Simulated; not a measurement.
# Bridging oxygens in 85SiO₂–15Na₂O (mol %) glass

An 85SiO₂–15Na₂O (mol %) glass at 2.42 g/cm³. 141 atoms were held at 4000 K as a melt, then quenched to 300 K at 100 K/ps, with the pair potential of Pedone and co-workers (2006); the structure is a snapshot at 300 K.

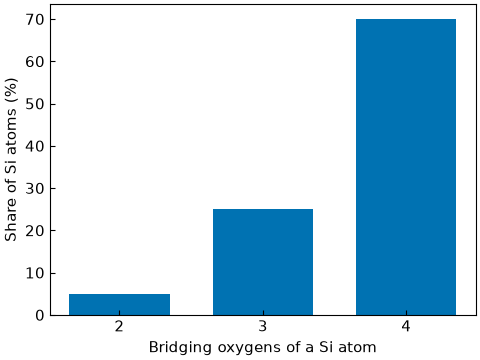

All 40 Si atoms have four oxygen neighbours. Bonds to Na aren't counted here. An oxygen bridges where it is bound to two or more Si atoms: 73 of the 87 oxygens do, 14 hang on one such atom. On average a Si atom has 3.65 bridging oxygens. The composition alone fixes this mean: with 87 oxygens for 40 fourfold Si atoms and no oxygen left over, it has to be 8 − 2 × 87/40 = 3.65. The spread about it is the melt's doing. Neighbouring units (each a Si atom with its oxygens) share one corner each, never an edge.

Values given without a source come from calculations.

The run (SCF, PBEsol, Na14Si40O87, 141 atoms, k-mesh 1×1×1, cutoff 420 eV) took 34 s on 4 threads of Arm Neoverse V1, shared host.
